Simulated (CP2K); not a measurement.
# SiCl2OF (SMILES [O][Si](F)(Cl)Cl) at AM1

Aim: the vertical ionisation energy of SiCl2OF at AM1, from 2 runs. 

The results are computed with CP2K 2026.2.

9 further runs of the same task are left out: 7 that didn't finish, 2 set aside as unsound or not needed.

## (1) The system as given

The species is SiCl2OF (5 atoms), meant as a doublet with charge 0. As SMILES, `[O][Si](F)(Cl)Cl`. The coordinates come from a PBE0-D4/def2-TZVP relaxation.

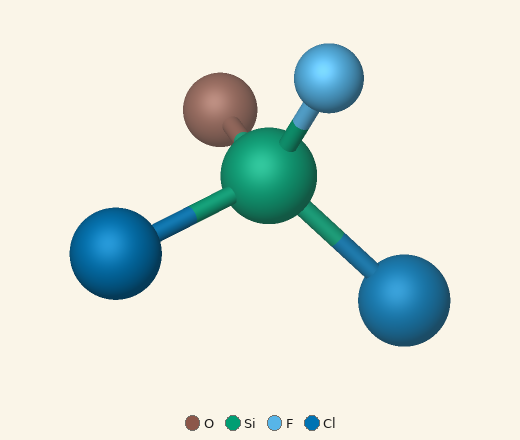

Viewed from a chosen angle; oxygen brown, silicon teal, fluorine blue, chlorine blue.

## (2) A single-point energy at AM1

Input file run.inp:

```
&GLOBAL
    PROJECT run
    RUN_TYPE ENERGY
    PRINT_LEVEL MEDIUM
&END GLOBAL
&FORCE_EVAL
    METHOD QS
    &DFT
        MULTIPLICITY 2
        UKS T
        &QS
            METHOD AM1
            EPS_DEFAULT 1.0E-10
            &SE
                &COULOMB
                    CUTOFF [angstrom] 50
                    RC_RANGE [angstrom] 0
                &END COULOMB
                &EXCHANGE
                    CUTOFF [angstrom] 50
                    RC_RANGE [angstrom] 0
                &END EXCHANGE
            &END SE
        &END QS
        &POISSON
            PERIODIC NONE
            POISSON_SOLVER ANALYTIC
        &END POISSON
        &SCF
            SCF_GUESS ATOMIC
            EPS_SCF 1.0E-07
            MAX_SCF 40
            &OT
                MINIMIZER CG
                PRECONDITIONER FULL_SINGLE_INVERSE
            &END OT
            &OUTER_SCF
                EPS_SCF 1.0E-07
                MAX_SCF 10
            &END OUTER_SCF
        &END SCF
        &PRINT
            &MOMENTS
                PERIODIC F
                REFERENCE COM
                MAX_MOMENT 1
            &END MOMENTS
            &MO_CUBES
                NLUMO 3
                NHOMO -1
                WRITE_CUBE F
            &END MO_CUBES
            &HIRSHFELD OFF
            &END HIRSHFELD
        &END PRINT
    &END DFT
    &SUBSYS
        &CELL
            ABC 12.3 12.8 12.7
            PERIODIC NONE
        &END CELL
        &COORD
            O      7.296900     4.977050     6.759700
            Si     6.093700     6.060650     6.480600
            F      5.147200     6.273450     7.719800
            Cl     5.003100     5.282150     4.980200
            Cl     6.967400     7.822950     6.061700
        &END COORD
    &END SUBSYS
&END FORCE_EVAL
```

Run with:

```console
$ OMP_NUM_THREADS=1 cp2k.psmp -i run.inp > run.out 2>&1
```

What it wrote:

```text
CP2K| version string:                                       CP2K version 2026.2
[...]
 GLOBAL| Method name                                                        CP2K
[...]
 GLOBAL| Run type                                                         ENERGY
[...]
                             - Atoms:                                          5
[...]
                             - Spherical basis functions:                     20
[...]
 Number of electrons:                                                         16
[...]
     1 OT CG       0.80E-01    0.0     0.16709403       -57.1761456230 -5.72E+01
[...]
    35 OT CG       0.37E+00    0.0     0.00000006       -60.2694557356 -1.56E-12
  *** SCF run converged in    35 steps ***
  Core-core repulsion energy [eV]:                           2009.17808186964589
  Core Hamiltonian energy [eV]:                             -2761.82126526071215
  Two-electron integral energy [eV]:                        -1774.74422290960592
  Electronic energy [eV]:                                   -3649.19337671551511
  Total energy [eV]:                                        -1640.01529484586922
  Atomic reference energy [eV]:                              1632.40506279465262
  Heat of formation [kcal/mol]:                              -175.49613413345736
[...]
 SE_DIPOLE| Moment [Debye]          0.22793872      -0.05590428      -0.35340527
 SE_DIPOLE| Derivative [a.u.]       0.00000000       0.00000000       0.00000000
 *** WARNING in qs_scf_post_se.F:140 :: Printing of MO cube files not ***
 *** implemented for Semi-Empirical method.                           ***
 ENERGY| Total FORCE_EVAL ( QS ) energy [hartree]            -60.269455735553294
[...]
```

Run time: 3.9 s. Hardware: 1 thread of Intel Xeon Platinum 8259CL at 2.50GHz (Skylake/Cascade Lake), shared host; peak memory 0.18 GiB.

## (3) The singlet cation at the same level

Input file mol.inp:

```
&GLOBAL
  PROJECT mol
  RUN_TYPE ENERGY
  PRINT_LEVEL MEDIUM
&END

&FORCE_EVAL
  METHOD QUICKSTEP
  &DFT
    CHARGE 1
    &QS
      METHOD AM1
      EPS_DEFAULT 1.0E-10
      &SE
        &COULOMB
          CUTOFF [angstrom] 50
          RC_RANGE [angstrom] 0
        &END
        &EXCHANGE
          CUTOFF [angstrom] 50
          RC_RANGE [angstrom] 0
        &END
      &END
    &END
    # isolated system
    &POISSON
      PERIODIC NONE
      POISSON_SOLVER ANALYTIC
    &END
    &SCF
      SCF_GUESS ATOMIC
      EPS_SCF 1.0E-07
      MAX_SCF 40
      &OT
        MINIMIZER CG
        PRECONDITIONER FULL_SINGLE_INVERSE
      &END
      &OUTER_SCF
        EPS_SCF 1.0E-07
        MAX_SCF 10
      &END
    &END
    # extra output
    &PRINT
      &MOMENTS
        PERIODIC F
        REFERENCE COM
        MAX_MOMENT 1
      &END
      &MO_CUBES
        NLUMO 3
        NHOMO -1
        WRITE_CUBE F
      &END
      &HIRSHFELD OFF
      &END
    &END
  &END
  &SUBSYS
    &CELL
      ABC 12.3 12.8 12.7
      PERIODIC NONE
    &END
    &COORD
      O      7.296900     4.977050     6.759700
      Si     6.093700     6.060650     6.480600
      F      5.147200     6.273450     7.719800
      Cl     5.003100     5.282150     4.980200
      Cl     6.967400     7.822950     6.061700
    &END
  &END
&END
```

Run with:

```console
$ OMP_NUM_THREADS=1 cp2k.psmp -i mol.inp > mol.out 2>&1
```

What it wrote:

```text
CP2K| version string:                                       CP2K version 2026.2
[...]
 GLOBAL| Method name                                                        CP2K
[...]
 GLOBAL| Run type                                                         ENERGY
[...]
                             - Atoms:                                          5
[...]
                             - Spherical basis functions:                     20
[...]
 Number of electrons:                                                         30
[...]
     1 OT CG       0.80E-01    0.0     0.36896049       -56.6431606800 -5.66E+01
[...]
    36 OT CG       0.27E+00    0.0     0.00000007       -59.7423319370 -5.40E-13
  *** SCF run converged in    36 steps ***
  Core-core repulsion energy [eV]:                           2009.17808186964589
  Core Hamiltonian energy [eV]:                             -2677.99175761245033
  Two-electron integral energy [eV]:                        -1913.71570216304872
  Electronic energy [eV]:                                   -3634.84960869397491
  Total energy [eV]:                                        -1625.67152682432902
  Atomic reference energy [eV]:                              1632.40506279465262
  Heat of formation [kcal/mol]:                               155.27904062418995
[...]
 SE_DIPOLE| Moment [Debye]         -2.05456907       1.95116372      -0.19464767
 SE_DIPOLE| Derivative [a.u.]       0.00000000       0.00000000       0.00000000
 *** WARNING in qs_scf_post_se.F:140 :: Printing of MO cube files not ***
 *** implemented for Semi-Empirical method.                           ***
 ENERGY| Total FORCE_EVAL ( QS ) energy [hartree]            -59.742331937030116
[...]
```

It took 2.2 s on 1 thread of Intel Xeon Platinum 8259CL at 2.50GHz (Skylake/Cascade Lake), shared host; peak memory 0.19 GiB.

## (4) Outcome

Level: AM1.

```
                                          quantity            value
                     doublet SiCl2OF: total energy     -60.26946 Eh
                    doublet SiCl2OF: dipole moment           0.42 D
                doublet SiCl2OF: heat of formation  -175.5 kcal/mol
                      singlet cation: total energy     -59.74233 Eh
                 singlet cation: heat of formation   155.3 kcal/mol
vertical ionisation energy (to the singlet cation)        14.344 eV
```

**Reading.** Removing an electron at fixed nuclei costs 14.34 eV (331 kcal/mol). Only the singlet of the ionised species was computed; a triplet could lie lower.
